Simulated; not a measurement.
# A Mg vacancy in chalcopyrite MgSiP2, 63 atoms, charge −2

How high is the barrier for this jump? The start is relaxed, a band joins it to the far end, and PBEsol and HSE06 are the levels used.

All numbers are computed with an electronic-structure code (PAW, plane waves).

### 1 The system as built

63 atoms (15 Mg, 16 Si, 32 P); a = 11.466 Å, b = 11.466 Å, c = 10.082 Å, α = 90.00°, β = 90.00°, γ = 90.00°. All atoms were shaken off their sites by about 0.02 Å along each axis. Defect site 1: (0.500, 0.250, 0.250).

Steps to follow: (2) PBEsol relaxation at the single k point (¼, ¼, ¼), on 1 × NVIDIA GB200 with 8 threads of Arm Neoverse-V2; (3) HSE06 single point at the single k point (¼, ¼, ¼), on 1 × NVIDIA GB200 with 8 threads of Arm Neoverse-V2; (4) PBEsol band at the single k point (¼, ¼, ¼), on 1 × NVIDIA GB200 with 8 threads of Arm Neoverse-V2; (5) HSE06 single point at the single k point (¼, ¼, ¼), on 1 × NVIDIA GB200 with 8 threads of Arm Neoverse-V2.

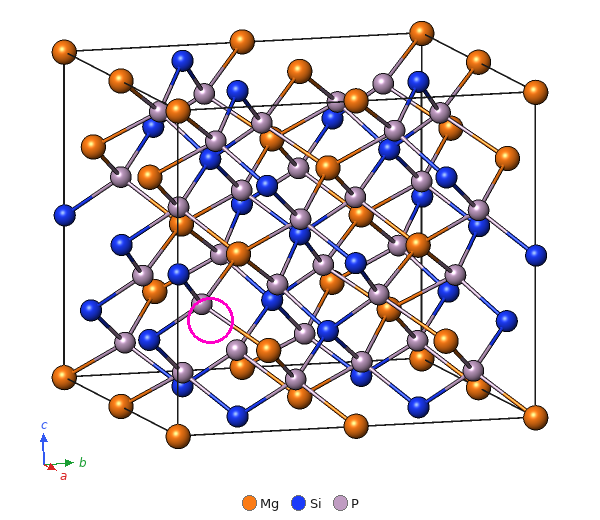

Start, viewed slightly off an axis; magnesium orange, silicon blue, phosphorus pink. Rings mark the defect. Atoms on faces are repeated.

### 2 Relaxation of the positions (PBEsol)

File in.yaml:

```yaml
crystal:
  lattice:
    - [11.465904, -0.000070, -0.000014]
    - [-0.000070, 11.465904, -0.000014]
    - [-0.000012, -0.000012, 10.082218]
  atoms:
    - { symbol: Mg, position: [0.002814, 0.999865, 0.998401] }
    - { symbol: Mg, position: [0.998516, 0.498988, 0.000531] }
    - { symbol: Mg, position: [0.499654, 0.000285, 0.999844] }
    - { symbol: Mg, position: [0.502230, 0.499368, 0.000909] }
    - { symbol: Mg, position: [0.999866, 0.253900, 0.247707] }
    - { symbol: Mg, position: [0.998824, 0.750267, 0.247346] }
    - { symbol: Mg, position: [0.498838, 0.750713, 0.254874] }
    - { symbol: Mg, position: [0.250541, 0.002230, 0.751946] }
    - { symbol: Mg, position: [0.251996, 0.501631, 0.748323] }
    - { symbol: Mg, position: [0.748895, 0.001594, 0.749058] }
    - { symbol: Mg, position: [0.749164, 0.499708, 0.749213] }
    - { symbol: Mg, position: [0.249212, 0.249161, 0.500608] }
    - { symbol: Mg, position: [0.253646, 0.750459, 0.500675] }
    - { symbol: Mg, position: [0.752990, 0.248150, 0.499621] }
    - { symbol: Mg, position: [0.750243, 0.751619, 0.497420] }
    - { symbol: Si, position: [0.000809, 0.001725, 0.496343] }
    - { symbol: Si, position: [0.997109, 0.498408, 0.501521] }
    - { symbol: Si, position: [0.500945, 0.001590, 0.496182] }
    - { symbol: Si, position: [0.503011, 0.499776, 0.500519] }
    - { symbol: Si, position: [0.246782, 0.996952, 0.249432] }
    - { symbol: Si, position: [0.252410, 0.501933, 0.252916] }
    - { symbol: Si, position: [0.753419, 0.998345, 0.250233] }
    - { symbol: Si, position: [0.750504, 0.498815, 0.248332] }
    - { symbol: Si, position: [0.250305, 0.251723, 0.002219] }
    - { symbol: Si, position: [0.250901, 0.751389, 0.005192] }
    - { symbol: Si, position: [0.751615, 0.246074, 0.000377] }
    - { symbol: Si, position: [0.752154, 0.751907, 0.999513] }
    - { symbol: Si, position: [0.001728, 0.249088, 0.754358] }
    - { symbol: Si, position: [0.001532, 0.750586, 0.751124] }
    - { symbol: Si, position: [0.500673, 0.249537, 0.746064] }
    - { symbol: Si, position: [0.501411, 0.749943, 0.746871] }
    - { symbol: P, position: [0.144298, 0.124609, 0.124195] }
    - { symbol: P, position: [0.144415, 0.626891, 0.122500] }
    - { symbol: P, position: [0.648340, 0.125348, 0.123485] }
    - { symbol: P, position: [0.647163, 0.627120, 0.127403] }
    - { symbol: P, position: [0.106204, 0.125145, 0.626130] }
    - { symbol: P, position: [0.102078, 0.623299, 0.623504] }
    - { symbol: P, position: [0.603585, 0.128005, 0.623365] }
    - { symbol: P, position: [0.604956, 0.622254, 0.625510] }
    - { symbol: P, position: [0.350265, 0.371717, 0.124544] }
    - { symbol: P, position: [0.352373, 0.876591, 0.124318] }
    - { symbol: P, position: [0.851383, 0.376608, 0.124818] }
    - { symbol: P, position: [0.854879, 0.872738, 0.123290] }
    - { symbol: P, position: [0.375133, 0.101090, 0.373511] }
    - { symbol: P, position: [0.377078, 0.605223, 0.377190] }
    - { symbol: P, position: [0.874110, 0.107010, 0.375615] }
    - { symbol: P, position: [0.873553, 0.602014, 0.376778] }
    - { symbol: P, position: [0.124985, 0.398284, 0.376097] }
    - { symbol: P, position: [0.124121, 0.895871, 0.374469] }
    - { symbol: P, position: [0.628679, 0.396809, 0.374990] }
    - { symbol: P, position: [0.624094, 0.895980, 0.374481] }
    - { symbol: P, position: [0.130278, 0.350820, 0.873043] }
    - { symbol: P, position: [0.126714, 0.852523, 0.874543] }
    - { symbol: P, position: [0.627528, 0.353521, 0.873789] }
    - { symbol: P, position: [0.622996, 0.853370, 0.874834] }
    - { symbol: P, position: [0.395174, 0.371064, 0.623260] }
    - { symbol: P, position: [0.399674, 0.873142, 0.622784] }
    - { symbol: P, position: [0.896798, 0.375891, 0.625800] }
    - { symbol: P, position: [0.896282, 0.873930, 0.624045] }
    - { symbol: P, position: [0.376186, 0.147894, 0.874912] }
    - { symbol: P, position: [0.372311, 0.646024, 0.875103] }
    - { symbol: P, position: [0.876179, 0.145397, 0.874838] }
    - { symbol: P, position: [0.875527, 0.645683, 0.878288] }
  symmetry: { detect: false }
kpoints:
  mp_grid: { grid: [1, 1, 1], shift: [0.25, 0.25, 0.25] }
hamiltonian:
  xc: pbesol
total_charge: -2
scf:
  occupations: { method: fermi_dirac, width: 0.01 }
relax:
  f_tol: 0.03
  max_steps: 80
  escape_saddle: false
  adjacent_minimum: "off"
output:
  forces: true
  eigenvalues: true
  populations: true
  charged_corrections: { epsilon: 10 }
```

Started as:

```
dft run in.yaml --threads 8 --pin off --max-ram 118750MiB --runs-dir r --events-out ev --progress --plain --backend cuda --devices 0, --max-vram 170GiB
```

Only the run's report was kept, not its log:

```csv
item,value
plane waves,25889
k points,1
bands,251
electrons,376
SCF iterations of the last step,6
free energy (eV),-62318.0914
E at zero smearing (eV),-62318.0914
Fermi energy (eV),6.120
largest force (eV/Å),0.009 on atom 35
monopole term (eV),0.740
```

Wall time 4.2 s (1 × NVIDIA GB200 with 8 threads of Arm Neoverse-V2, shared host); peak host memory 1.8 GiB.

Step by step:

```csv
accepted step,energy change (eV),largest force component (eV/Å),SCF cycles
1,0.000,0.945,7
2,-0.780,0.442,6
3,-0.901,0.162,6
4,-0.906,0.153,6
5,-0.928,0.032,6
6,-0.929,0.009,6
```

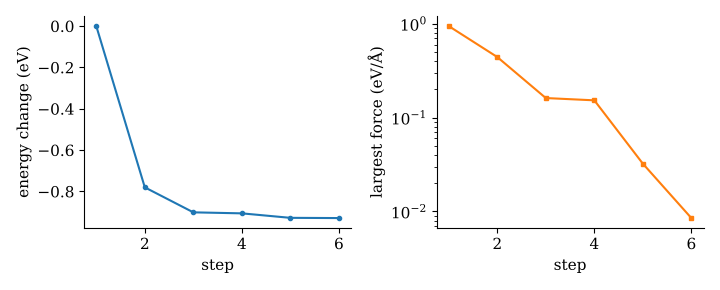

Energy and largest force component along the relaxation.

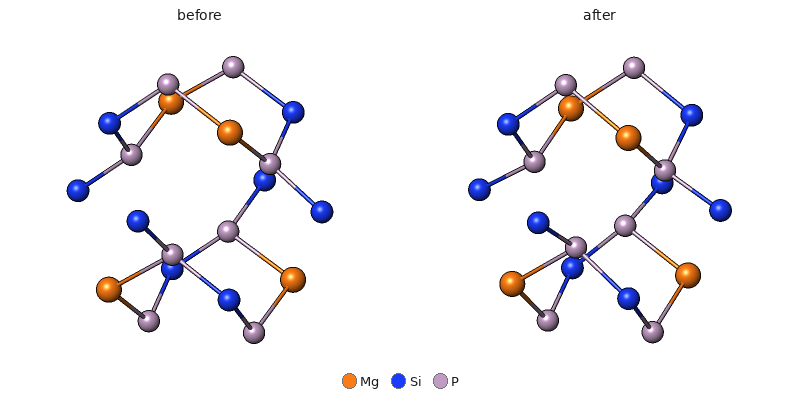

Close-up of the defect before (left) and after (right) the relaxation.

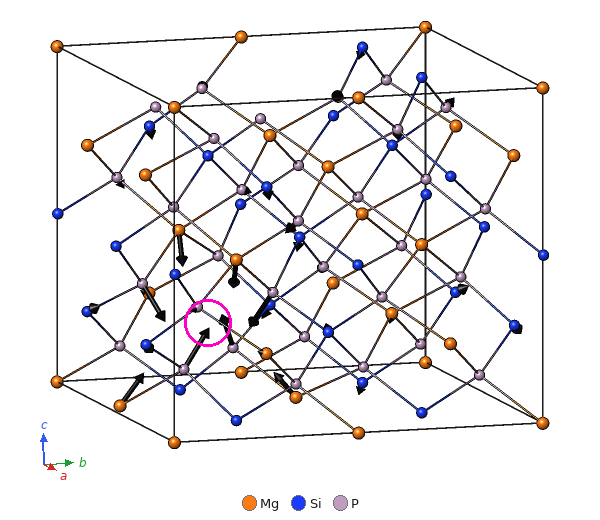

The relaxed cell; black arrows show the larger shifts of the atoms, drawn 6 times longer.

Distances from the vacant site:

```
atom  before (Å)  after (Å)  own shift (Å)
 P50       2.569      2.313          0.296
 P40       2.549      2.328          0.249
 P44       2.553      2.331          0.246
 P34       2.562      2.340          0.269
 Mg3       3.816      3.604          0.222
Mg14       3.840      3.607          0.238
Mg12       3.828      3.620          0.214
 Mg4       3.806      3.630          0.184
```

Top filled level 5.335 eV, lowest empty level 6.905 eV: 1.57 eV apart at the single k point (¼, ¼, ¼).

### 3 Single point with HSE06

File in.yaml:

```yaml
crystal:
  lattice:
    - [11.465904, -0.000070, -0.000014]
    - [-0.000070, 11.465904, -0.000014]
    - [-0.000012, -0.000012, 10.082218]
  atoms:
    - { symbol: Mg, position: [0.001503, 0.999677, 0.999033] }
    - { symbol: Mg, position: [0.999173, 0.500499, 0.998371] }
    - { symbol: Mg, position: [0.502545, 0.010927, 0.017902] }
    - { symbol: Mg, position: [0.498225, 0.489697, 0.014765] }
    - { symbol: Mg, position: [0.000499, 0.249282, 0.249867] }
    - { symbol: Mg, position: [0.999950, 0.749435, 0.250459] }
    - { symbol: Mg, position: [0.499839, 0.749306, 0.250085] }
    - { symbol: Mg, position: [0.252653, 0.002211, 0.750020] }
    - { symbol: Mg, position: [0.252272, 0.497593, 0.750599] }
    - { symbol: Mg, position: [0.747934, 0.001533, 0.751535] }
    - { symbol: Mg, position: [0.748276, 0.497406, 0.747075] }
    - { symbol: Mg, position: [0.260416, 0.247458, 0.483752] }
    - { symbol: Mg, position: [0.249522, 0.748857, 0.502022] }
    - { symbol: Mg, position: [0.739187, 0.251031, 0.482364] }
    - { symbol: Mg, position: [0.750377, 0.750522, 0.500908] }
    - { symbol: Si, position: [0.002240, 0.001303, 0.500689] }
    - { symbol: Si, position: [0.998867, 0.498546, 0.499776] }
    - { symbol: Si, position: [0.497970, 0.001503, 0.493706] }
    - { symbol: Si, position: [0.503055, 0.498298, 0.493100] }
    - { symbol: Si, position: [0.253568, 0.001147, 0.254392] }
    - { symbol: Si, position: [0.251371, 0.497991, 0.245688] }
    - { symbol: Si, position: [0.750041, 0.002675, 0.245383] }
    - { symbol: Si, position: [0.747348, 0.498466, 0.253287] }
    - { symbol: Si, position: [0.253095, 0.253691, 0.006443] }
    - { symbol: Si, position: [0.251914, 0.749028, 0.999262] }
    - { symbol: Si, position: [0.750126, 0.247887, 0.005090] }
    - { symbol: Si, position: [0.749191, 0.751469, 0.999065] }
    - { symbol: Si, position: [0.001114, 0.250475, 0.747319] }
    - { symbol: Si, position: [0.000420, 0.750112, 0.749734] }
    - { symbol: Si, position: [0.501092, 0.250135, 0.749583] }
    - { symbol: Si, position: [0.500604, 0.750357, 0.751961] }
    - { symbol: P, position: [0.147694, 0.123362, 0.125627] }
    - { symbol: P, position: [0.145888, 0.625572, 0.123831] }
    - { symbol: P, position: [0.644089, 0.138938, 0.144747] }
    - { symbol: P, position: [0.647619, 0.625120, 0.124739] }
    - { symbol: P, position: [0.108603, 0.127843, 0.620905] }
    - { symbol: P, position: [0.103142, 0.622449, 0.626784] }
    - { symbol: P, position: [0.603412, 0.124288, 0.622476] }
    - { symbol: P, position: [0.603153, 0.625066, 0.623364] }
    - { symbol: P, position: [0.359067, 0.363376, 0.145010] }
    - { symbol: P, position: [0.353229, 0.874692, 0.125137] }
    - { symbol: P, position: [0.854880, 0.376683, 0.125614] }
    - { symbol: P, position: [0.855143, 0.874437, 0.123719] }
    - { symbol: P, position: [0.388164, 0.107899, 0.355694] }
    - { symbol: P, position: [0.372850, 0.603935, 0.374888] }
    - { symbol: P, position: [0.875791, 0.102310, 0.374832] }
    - { symbol: P, position: [0.874678, 0.603792, 0.375549] }
    - { symbol: P, position: [0.125356, 0.397382, 0.374732] }
    - { symbol: P, position: [0.125329, 0.895541, 0.376094] }
    - { symbol: P, position: [0.611509, 0.390933, 0.354155] }
    - { symbol: P, position: [0.627320, 0.896228, 0.373920] }
    - { symbol: P, position: [0.125240, 0.353363, 0.876139] }
    - { symbol: P, position: [0.127100, 0.853282, 0.872882] }
    - { symbol: P, position: [0.626050, 0.352901, 0.876706] }
    - { symbol: P, position: [0.621338, 0.857971, 0.880186] }
    - { symbol: P, position: [0.397990, 0.374940, 0.622538] }
    - { symbol: P, position: [0.397227, 0.875016, 0.624553] }
    - { symbol: P, position: [0.892760, 0.370610, 0.619253] }
    - { symbol: P, position: [0.897165, 0.876982, 0.627025] }
    - { symbol: P, position: [0.376067, 0.147876, 0.878008] }
    - { symbol: P, position: [0.378572, 0.642662, 0.879019] }
    - { symbol: P, position: [0.876298, 0.146863, 0.875379] }
    - { symbol: P, position: [0.872961, 0.646766, 0.872360] }
  symmetry: { detect: false }
kpoints:
  mp_grid: { grid: [1, 1, 1], shift: [0.25, 0.25, 0.25] }
hamiltonian:
  xc: hse06
total_charge: -2
scf:
  occupations: { method: fermi_dirac, width: 0.01 }
output:
  forces: true
  eigenvalues: true
  populations: true
  charged_corrections: { epsilon: 10 }
  eigenstates: { kpoints: [[0.25, 0.25, 0.25]], e_range: [-6.0, 6.0], localisation: true }
```

Started as:

```
dft run in.yaml --threads 8 --pin off --max-ram 118750MiB --runs-dir r --events-out ev --progress --plain --backend cuda --devices 0, --max-vram 170GiB
```

From the report of the run (the log itself wasn't saved):

```csv
item,value
plane waves,25889
k points,1
bands,251
electrons,376
SCF iterations,20
outer exchange loops,2
free energy (eV),-63255.1296
E at zero smearing (eV),-63255.1296
Fermi energy (eV),6.141
largest force (eV/Å),0.218 on atom 50
monopole term (eV),0.740
```

Run time: 14 s. Hardware: 1 × NVIDIA GB200 with 8 threads of Arm Neoverse-V2, shared host; peak host memory 3.6 GiB.

Spacing of the frontier levels at the single k point (¼, ¼, ¼): 2.32 eV (4.979 to 7.303 eV).

The states next to the gap (eigenstates.tsv), from the top filled level:

| level (eV) | spin | filling | atoms sharing it | main element | its share | largest atom |
| --- | --- | --- | --- | --- | --- | --- |
| -0.42 | both | 2.00 | 37.0 | P | 0.77 | – |
| -0.35 | both | 2.00 | 11.7 | P | 0.77 | P50 (0.26) |
| -0.29 | both | 2.00 | 13.2 | P | 0.78 | P34 (0.19) |
| 0.00 | both | 2.00 | 9.9 | P | 0.78 | P44 (0.24) |
| 2.32 | both | 0.00 | 59.6 | P | 0.41 | – |
| 2.57 | both | 0.00 | 61.1 | P | 0.49 | – |
| 2.67 | both | 0.00 | 59.9 | P | 0.48 | – |
| 2.85 | both | 0.00 | 58.1 | P | 0.49 | – |

The largest force by HSE06 is 0.22 eV/Å, on P50: the geometry is not this level's minimum.

(Continued in part 2 of 2.)
